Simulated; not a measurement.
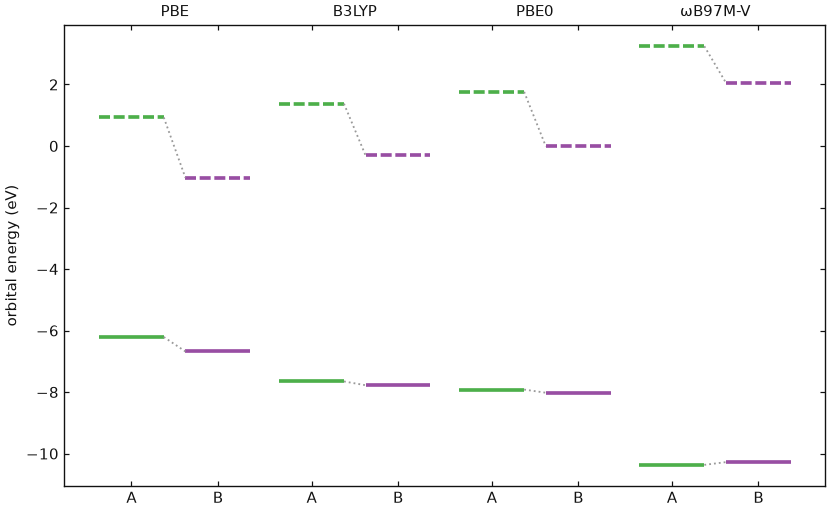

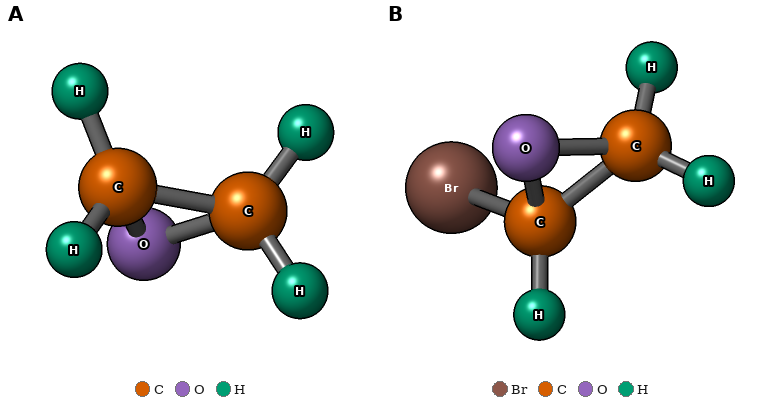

One change: A, C₂H₄O (SMILES C1CO1), becomes B, C₂H₃BrO (SMILES Br[C@H]1CO1). H on C is replaced by Br. HOMO (solid) and LUMO (dashed) computed in def2-TZVPP at PBE0-D4/def2-TZVP geometries, both minima by their frequencies, gas phase. Empty levels above zero depend strongly on the basis.

> What does the change do to HOMO and LUMO?

PBE: the HOMO falls by 0.47 eV, the LUMO falls by 1.96 eV, and the separation goes from 7.14 to 5.65 eV. B3LYP: the HOMO falls by 0.12 eV, the LUMO falls by 1.68 eV, and the separation goes from 9.03 to 7.47 eV. PBE0: the HOMO falls by 0.10 eV, the LUMO falls by 1.77 eV, and the separation goes from 9.68 to 8.01 eV. ωB97M-V: the HOMO rises by 0.09 eV, the LUMO falls by 1.19 eV, and the separation goes from 13.61 to 12.33 eV.

> Do the functionals agree on the effect?

Not on every direction; the HOMO shift lies between −0.47 and 0.09 eV and the LUMO shift between −1.96 and −1.19 eV, while the separations themselves differ by up to 6.7 eV between functionals.
